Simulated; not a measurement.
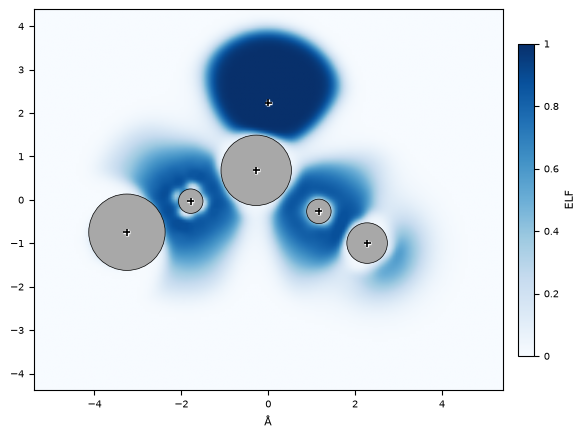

The electron localisation function on a plane through atoms (crosses mark nuclei in the plane; grey discs cover the cores).

Level of theory: isolated molecule in a Gaussian basis; Kohn-Sham density functional theory, functional PBE0.

Candidates:
A. AlBH3LiO2 (SMILES [Li][O][AlH][O]B)
B. C6H9FO
C. C4HO (SMILES [C-]#CC=C=O) (charge −1)

Question: Which candidate gave the map?

Answer: Candidate A: AlBH3LiO2 on the plane of atoms O4, Al1 and O5, which holds Al, B, Li, O and H. B–O (1.33 Å): the ELF peaks at about 0.90 between the atoms, as expected for a short, strongly polar bond. Li–O (1.63 Å): the ELF peaks at about 0.90 in the valence shell of O, 0.6 Å from its nucleus, and falls to about 0.40 next to Li (a closed-shell, largely ionic contact).

Time and hardware: 3 timed runs behind this (inputs of 6 to 17 atoms) took 3.6 to 7.2 s of wall time each, on 2 to 4 threads of Arm Neoverse V1. The hosts were shared with other jobs. The program was a development build.
